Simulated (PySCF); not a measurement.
C₉H₁₀: spin–spin coupling calculation

- system: C₉H₁₀
- method: B3LYP/6-31G* H:pcJ-1 indirect spin-spin coupling, non-relativistic, gas phase (PySCF 2.14.0)

The geometry comes from this level: GFN2-xTB.

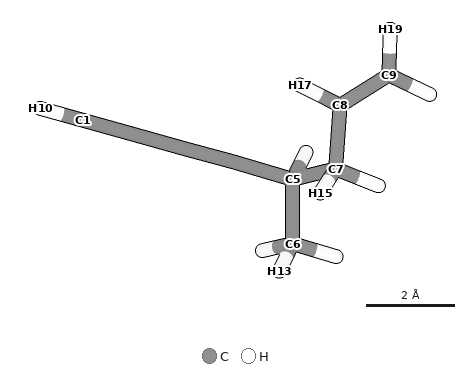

*The structure (stick view, seen at a tilt; atoms are numbered from 1 in the order of the input).*

The input
```
{"job": {"xc": "B3LYP", "basis": {"default": "6-31G*", "H": "pcJ-1"}, "nuclei": ["H", "F", "P", "Si", "B"], "kind": "j"}, "charge": 0, "multiplicity": 1}
C      4.287834     1.551330    -0.970691
C      3.272122     1.023113    -0.597119
C      2.123655     0.425843    -0.182605
C      1.104654    -0.095850     0.199581
C     -0.120899    -0.746567     0.612716
C      0.070538    -2.266592     0.605901
C     -1.281158    -0.334222    -0.316948
C     -1.563194     1.130952    -0.222654
C     -2.717869     1.643265     0.158283
H      5.172837     2.011494    -1.292413
H     -0.360443    -0.419710     1.633354
H      0.883845    -2.550308     1.270593
H      0.309127    -2.613270    -0.397705
H     -0.839448    -2.761477     0.938448
H     -1.008862    -0.586411    -1.346372
H     -2.172925    -0.903642    -0.046766
H     -0.732244     1.776159    -0.477898
H     -3.557713     1.019224     0.419566
H     -2.879661     2.705920     0.218856
```

The first line tells a small driver script what to run in PySCF; the rest is the geometry in Å.

Launch command:
```bash
OMP_NUM_THREADS=1 python <driver script> task.json out
```

What the program printed
```
coarse grid: 15976 points
cycle   1  E = -348.8302448286  dE =  1.189e+00  |g| = 5.216e-01  |ddm| = 9.409e+00
cycle   2  E = -348.8408721980  dE = -1.063e-02  |g| = 4.848e-01  |ddm| = 1.492e+00
cycle   3  E = -348.9036214221  dE = -6.275e-02  |g| = 1.049e-01  |ddm| = 6.397e-01
cycle   4  E = -348.9053513826  dE = -1.730e-03  |g| = 6.246e-02  |ddm| = 1.555e-01
cycle   5  E = -348.9062968861  dE = -9.455e-04  |g| = 1.353e-02  |ddm| = 7.329e-02
cycle   6  E = -348.9063421743  dE = -4.529e-05  |g| = 4.730e-03  |ddm| = 2.107e-02
cycle   7  E = -348.9063469451  dE = -4.771e-06  |g| = 2.297e-03  |ddm| = 7.139e-03
final grid: 154592 points
cycle   8  E = -348.8372916889  dE = -3.772e-05  |g| = 8.781e-03  |ddm| = 1.093e-01
cycle   9  E = -348.8372434606  dE =  4.823e-05  |g| = 1.584e-02  |ddm| = 2.427e-02
cycle  10  E = -348.8373079726  dE = -6.451e-05  |g| = 3.972e-03  |ddm| = 1.861e-02
cycle  11  E = -348.8373124902  dE = -4.518e-06  |g| = 3.955e-04  |ddm| = 4.790e-03
cycle  12  E = -348.8373125145  dE = -2.435e-08  |g| = 2.800e-04  |ddm| = 7.975e-04
cycle  13  E = -348.8373125324  dE = -1.792e-08  |g| = 9.816e-05  |ddm| = 3.252e-04
cycle  14  E = -348.8373125348  dE = -2.345e-09  |g| = 2.017e-05  |ddm| = 1.511e-04
cycle  15  E = -348.8373125349  dE = -9.970e-11  |g| = 7.130e-06  |ddm| = 2.421e-05
```

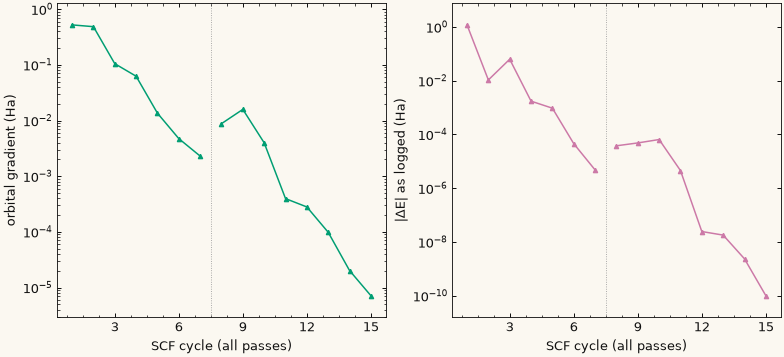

*Convergence of the self-consistent field: orbital gradient and size of the energy change against the SCF cycle. The dotted line marks the change from a coarse to the final integration grid.*

The first 7 cycles use a coarse grid, the final grid takes over at cycle 8, and the field converges after 15 cycles in all.

```
converged SCF energy = -348.8373125349

Indirect spin-spin couplings (Hz)
  i      j    bonds     total        FC       PSO       DSO        SD
  9 H   10 H    6     -2.313    -2.084     0.465    -0.695         -
  9 H   13 H    7     -0.523    -0.287     0.441    -0.677         -
  9 H   15 H    7     -0.420    -0.181     0.452    -0.691         -
  9 H   16 H    8     -0.173    -0.030     0.059    -0.203         -
  9 H   17 H    9     -0.212    -0.024     0.318    -0.506         -
 10 H   11 H    3      3.706     3.703     0.284    -0.282         -
 10 H   12 H    3     13.650    14.464     1.912    -2.725         -
 10 H   13 H    3      4.177     4.158     0.281    -0.263         -
 10 H   14 H    3     12.383    13.140     1.881    -2.638         -
 10 H   15 H    3      3.371     3.311     0.277    -0.216         -
 10 H   16 H    4     -0.206    -0.220     0.209    -0.195         -
 11 H   12 H    2    -14.213   -13.766     2.085    -2.531         -
 11 H   13 H    2    -13.781   -13.282     2.132    -2.631         -
 11 H   14 H    4     -0.784    -0.380     1.064    -1.468         -
 11 H   15 H    4     -0.242     0.155     1.028    -1.425         -
 11 H   16 H    5     -0.293    -0.039     0.744    -0.997         -
 11 H   17 H    6     -0.167     0.030     0.507    -0.703         -
 12 H   13 H    2    -13.326   -12.847     2.074    -2.553         -
 12 H   14 H    4      0.219    -0.251    -0.933     1.402         -
 12 H   15 H    4     -0.296    -0.256     0.197    -0.237         -
 12 H   16 H    5     -0.172     0.004     0.558    -0.734         -
 12 H   18 H    6     -0.236     0.041     0.631    -0.907         -
 13 H   14 H    4     -0.416    -0.290     0.421    -0.546         -
 13 H   15 H    4      0.328    -0.192    -1.093     1.612         -
 13 H   16 H    5     -0.191     0.110     0.838    -1.138         -
 13 H   18 H    6     -0.246    -0.003     0.526    -0.769         -
 14 H   15 H    2    -13.043   -12.795     1.709    -1.958         -
 14 H   16 H    3      4.106     4.095     0.369    -0.359         -
 14 H   17 H    4     -3.006    -2.621     0.706    -1.090         -
 14 H   18 H    4     -2.803    -2.245     1.039    -1.596         -
 15 H   16 H    3     10.785    11.724     1.825    -2.763         -
 15 H   18 H    4     -0.748    -0.098     0.994    -1.644         -
 16 H   17 H    3     16.369    17.960     1.673    -3.264         -
 16 H   18 H    3     11.196    11.697     0.121    -0.622         -
 17 H   18 H    2      0.075     0.780     2.837    -3.542         -
```

Results in brief

```tsv
quantity	value
outcome	converged
total energy	−348.837313 hartree
HOMO	−6.59 eV
LUMO	−0.30 eV
dipole moment	0.90 D
hardware	1 CPU thread, shared host
wall time	37 s
peak memory	0.98 GiB
```

Hardware used: one thread of AMD EPYC 7B13. The machine was shared with other jobs.
